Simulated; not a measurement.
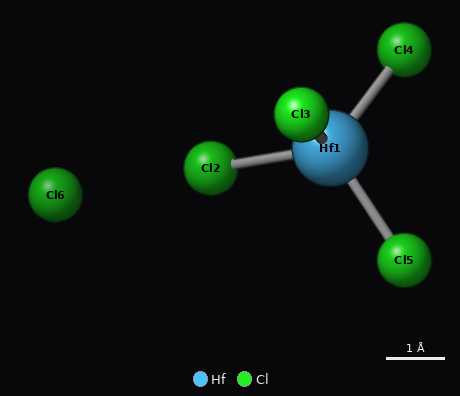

Starting structure of HfCl5 (multiplicity 2). A ball-and-stick model, seen at a tilt.

The run was meant to prepare an end point of a later path (reaction) calculation, from a guessed geometry; whether the relaxed structure still is that end point isn't judged here.

Method: UKS PBE/def2-SVP.

Input
```yaml
crystal:
  periodic: [false, false, false]
  atoms:
    - { symbol: Hf, position_ang: [0.000786, 0.0, -0.058362] }
    - { symbol: Cl, position_ang: [0.009699, 0.0, 2.413901] }
    - { symbol: Cl, position_ang: [2.18012, 0.0, -0.885168] }
    - { symbol: Cl, position_ang: [-1.090319, 1.889657, -0.878638] }
    - { symbol: Cl, position_ang: [-1.090319, -1.889657, -0.878638] }
    - { symbol: Cl, position_ang: [-0.007368, 0.0, 5.649304] }
magnetization:
  spin_polarized: true
  initial_magnetization: 1
basis:
  gaussian: { orbitals: def2-SVP }
hamiltonian:
  xc: pbe
relax:
  f_tol: 0.03
  max_steps: 50
```

Command:
```bash
dft run input.yaml --threads 4 --pin off --max-ram 5120MiB --backend cpu --events-out ev --progress --plain --runs-dir out
```

Where does the relaxation end?

Answer. Cl6 moves most after the best rigid fit: 2.82 Å. By element the largest moves are Cl 2.82 Å, Hf 0.72 Å. Some distances before and after: Hf1–Cl6 5.708 → 2.558 Å, Cl2–Cl6 3.235 → 2.705 Å, Hf1–Cl2 2.472 → 2.513 Å, Hf1–Cl3 2.331 → 2.366 Å. New bonds form, among them: Hf1–Cl6 (5.71 → 2.56 Å). Among the angles between lasting bonds that change: Cl2–Hf1–Cl3 110.6° → 84.6°, Cl2–Hf1–Cl4 110.7° → 123.4°, Cl3–Hf1–Cl4 108.2° → 101.9°. The energy falls by 105.0 kJ/mol in 25 accepted moves (27 points after the start). Largest force component: 1.4 eV/Å at the start, 0.0084 eV/Å at the end. The line search rejected the trial steps at points 5, 24 of the run, counted from 0. The forces were under the threshold at step 6 (counted from 0), but the run went on from there. Cost: 2.6 min on 4 threads of Arm Neoverse V1 (shared host), peak memory 0.37 GiB.

The structure at the end:

```xyz
6

Hf   -0.0557    0.0000    0.6616
Cl    1.6216    0.0000    2.5326
Cl    1.8467    0.0000   -0.7446
Cl   -1.1857    1.9195   -0.0551
Cl   -1.1857   -1.9195   -0.0551
Cl   -1.0385    0.0000    3.0231
```

After the run, drawn alike:

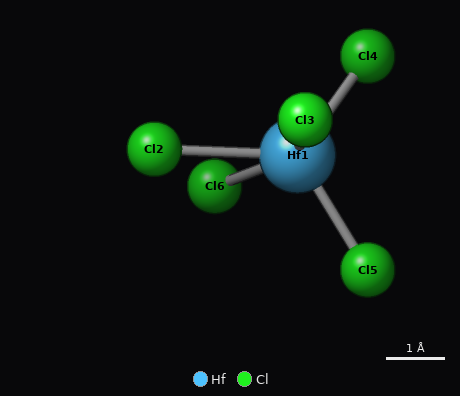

Limits of the set-up: the start holds two separate molecules, 3.2 Å apart at their closest, whose relative position is a soft coordinate and is computed without a dispersion correction.
